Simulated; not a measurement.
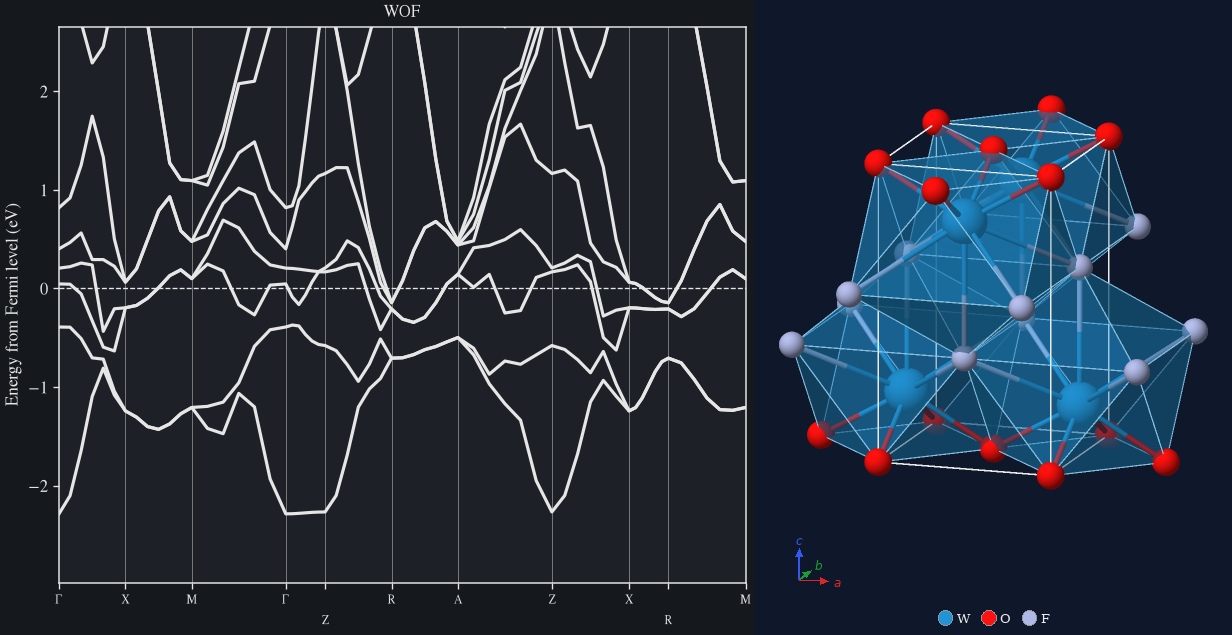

Band structure, beside the structure. Energies are counted from the Fermi level. The path runs straight from each named point to the next. The path has few k points, so lines between them are rough.

Structure: WOF, space group P4/nmm (No. 129), 6 atoms in the cell.

Level of theory: DFT with PBE, PAW plane waves, no spin polarisation, 10×10×6 k mesh, Fermi-Dirac smearing of 0.1 eV.

**Does this material conduct, going by its bands?**

A metal: bands cross the Fermi level along this path.

**Which levels at X lie nearest to the Fermi level?**

At X the nearest levels lie 0.20 eV below and 0.06 eV above the Fermi level.

The structure was built from a prototype or by substitution, so it need not be a known phase. The atoms aren't at rest in this cell (largest force 8.8 eV/Å), so the relaxed material can differ. The cell is at 68 GPa in this functional. Spin-orbit coupling is left out, which matters for W.

Timing: the run behind this (6 atoms in its input) took 54 s of wall time on one thread (processor not recorded). The program was a development build.
